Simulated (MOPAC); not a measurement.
**GeHSF3 (SMILES [F][Ge]([F])([F])[SH]): PM6**

What is the vertical ionisation energy of GeHSF3 at PM6? 

The calculation is run with MOPAC 23.2.5.

11 further runs of the same task are left out: 11 set aside as unsound or not needed.

**1. The molecule**

GeHSF3 has 6 atoms, charge 0, and is taken as a singlet. SMILES: `[F][Ge]([F])([F])[SH]`. Geometry: optimised at PM6.

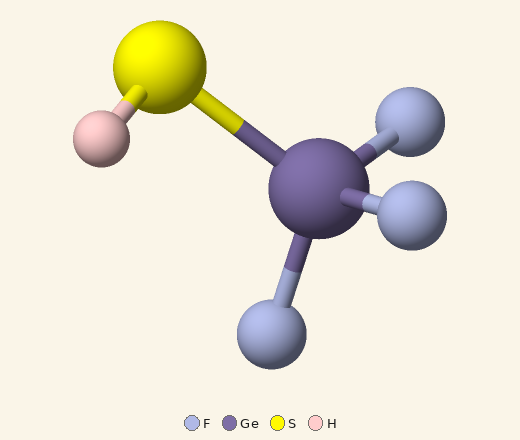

The structure, seen from a chosen angle (fluorine light blue, germanium purple, sulfur yellow, hydrogen pink).

**2. Vibrational wavenumbers at PM6**

The input, input.mop:

```
FORCE THERMO(200,600,200) PM6 AUX(PRECISION=6) T=10M THREADS=1
F3GeHS, PM6
[F][Ge]([F])([F])[SH]
F     -0.786512 1    -1.030283 1     1.268738 1
Ge     0.251936 1    -0.405762 1     0.076702 1
F      1.844704 1    -0.808720 1     0.497762 1
F     -0.145020 1    -1.228278 1    -1.356961 1
S      0.052614 1     1.729664 1    -0.134769 1
H     -1.261572 1     1.809412 1    -0.478416 1
```

Run with:

```
mopac input.mop
```

input.out:

```text
MOPAC v23.2.5
PM6 CALCULATION RESULTS
[...]
           Empirical Formula: H F3 Ge S  =     6 atoms
      MOLECULAR POINT GROUP   :   Cs
[...]
 DIPOLE           X         Y         Z       TOTAL
 POINT-CHG.     0.212    -2.077    -1.286     2.452
 HYBRID         0.279     0.144    -0.346     0.468
 SUM            0.491    -1.933    -1.632     2.577
          GRADIENT NORM =   0.05911
[...]
          ZERO POINT ENERGY       9.443 KCAL/MOL
[...]
 FREQUENCY            34.74         S 5 -- H 6         +32.3% (154.4%)      0.0%
[...]
 FREQUENCY           104.53         Ge2 -- S 5         +68.3% (240.8%)      0.0%
[...]
 FREQUENCY           671.21         F 1 -- Ge2         +44.5% ( 73.4%)     92.3%
[...]
 FREQUENCY           679.11         Ge2 -- F 3         +61.6% ( 86.5%)     98.5%
[...]
 FREQUENCY           748.53         S 5 -- H 6         +94.8% ( 97.8%)      1.0%
[...]
 FREQUENCY          2638.31         S 5 -- H 6         +99.9% (100.0%)    100.0%
[...]
   TEMP. (K)   PARTITION FUNCTION   H.O.F.    ENTHALPY  HEAT CAPACITY ENTROPY
                                   KCAL/MOL   CAL/MOLE    CAL/K/MOL  CAL/K/MOL
 298.00  VIB.     0.2629D+03                  3032.1932    16.2964    21.2474
         ROT.     0.2207D+06                   888.2803     2.9808    27.4324
         INT.     0.5802D+08                  3920.4735    19.2772    48.6798
         TRA.     0.2005D+28                  1480.4672     4.9680    41.1658
         TOT.                     -224.632    5400.9407    24.2452    89.8456
 200.00  VIB.     0.4326D+02                  1571.3052    13.3041    15.3426
         ROT.     0.1213D+06                   596.1613     2.9808    26.2438
[...]
           FORCE CONSTANT IN CARTESIAN COORDINATES (Millidynes/A)
    ATOM   CHEMICAL       X               Y               Z
   NUMBER   SYMBOL  FORCE CONSTANT  FORCE CONSTANT  FORCE CONSTANT
      1       F        3.878570        0.150121        0.107698
      2      Ge        5.116854        5.200352        4.791440
      3       F        0.516248        3.645975        0.161450
      4       F        0.429618        0.778008        2.928764
      5       S        1.228688        3.926142        2.072356
      6       H        0.649695        3.378710        0.298587
[...]
 * JOB ENDED NORMALLY *
[...]
```

Run time: 0.16 s. Hardware: 1 thread of Arm Neoverse N1, shared host.

**3. The doublet cation: a single-point energy at PM6**

The input, job.mop:

```
PM6 UHF CHARGE=1 DOUBLET DISP 1SCF AUX(PRECISION=9) THREADS=1
PM6 energy

F -0.786512 1 -1.030283 1 1.268738 1
Ge 0.251936 1 -0.405762 1 0.076702 1
F 1.844704 1 -0.808720 1 0.497762 1
F -0.145020 1 -1.228278 1 -1.356961 1
S 0.052614 1 1.729664 1 -0.134769 1
H -1.261572 1 1.809412 1 -0.478416 1
```

Run with:

```
mopac job.mop
```

job.out (excerpt; [...] marks lines left out):

```text
MOPAC v23.2.5
PM6 CALCULATION RESULTS
[...]
           Empirical Formula: H F3 Ge S  =     6 atoms
      MOLECULAR POINT GROUP   :   Cs
[...]
     SCF FIELD WAS ACHIEVED
[...]
                              SUM =          9.63354 KCAL/MOL = FINAL HEAT OF FORMATION
          TOTAL ENERGY            =      -1675.19484 EV
          ELECTRONIC ENERGY       =      -3726.27098 EV
          CORE-CORE REPULSION     =       2051.07614 EV
          COSMO AREA              =        118.91 SQUARE ANGSTROMS
          COSMO VOLUME            =        107.65 CUBIC ANGSTROMS
          IONIZATION POTENTIAL    =         17.017041 EV
          ALPHA SOMO LUMO (EV)    =        -17.612 -7.525
          BETA  SOMO LUMO (EV)    =        -17.017 -9.745
          NO. OF ALPHA ELECTRONS  =         16
          NO. OF BETA  ELECTRONS  =         15
          MOLECULAR WEIGHT        =        162.6531         POINT GROUP:  Cs
[...]
                             CARTESIAN COORDINATES
   1    F       -0.786512000    -1.030283000     1.268738000
   2   Ge        0.251936000    -0.405762000     0.076702000
   3    F        1.844704000    -0.808720000     0.497762000
   4    F       -0.145020000    -1.228278000    -1.356961000
   5    S        0.052614000     1.729664000    -0.134769000
   6    H       -1.261572000     1.809412000    -0.478416000
           Empirical Formula: H F3 Ge S  =     6 atoms
      MOLECULAR POINT GROUP   :   Cs
[...]
              NET ATOMIC CHARGES AND DIPOLE CONTRIBUTIONS
  ATOM NO.   TYPE          CHARGE      No. of ELECS.   s-Pop       p-Pop       d-Pop
    1          F          -0.398731        7.3987     1.96293     5.43580
    2         Ge           1.639730        2.3603     1.03818     1.32209
    3          F          -0.389258        7.3893     1.96264     5.42662
    4          F          -0.399232        7.3992     1.96293     5.43631
    5          S           0.325934        5.6741     1.90511     3.57845     0.19051
    6          H           0.221557        0.7784     0.77844
 DIPOLE           X         Y         Z       TOTAL
 POINT-CHG.    -2.005     8.177    -1.127     8.495
 HYBRID         0.286     0.787     0.014     0.837
 SUM           -1.719     8.964    -1.113     9.195
[...]
                    (S**2)  =    0.761185
[...]
 * JOB ENDED NORMALLY *
[...]
```

Wall time 0.04 s (1 thread of Arm Neoverse N1, shared host).

**4. Outcome**

Level: PM6.

```
                                          quantity            value
                     run 2, PM6: heat of formation  -224.6 kcal/mol
            run 2, PM6: lowest harmonic wavenumber          35 cm⁻¹
           run 2, PM6: highest harmonic wavenumber        2638 cm⁻¹
                     run 2, PM6: zero-point energy      39.5 kJ/mol
                      doublet cation: total energy     -61.56227 Eh
        doublet cation: HOMO energy (over α and β)        -17.02 eV
        doublet cation: LUMO energy (over α and β)         -9.74 eV
                 doublet cation: heat of formation     9.6 kcal/mol
                              doublet cation: ⟨S²⟩            0.761
vertical ionisation energy (to the doublet cation)        10.159 eV
```

Removing an electron at fixed nuclei costs 10.16 eV (980 kJ/mol). All 12 modes (run 2, PM6) are real, so the shape is a minimum at this level.
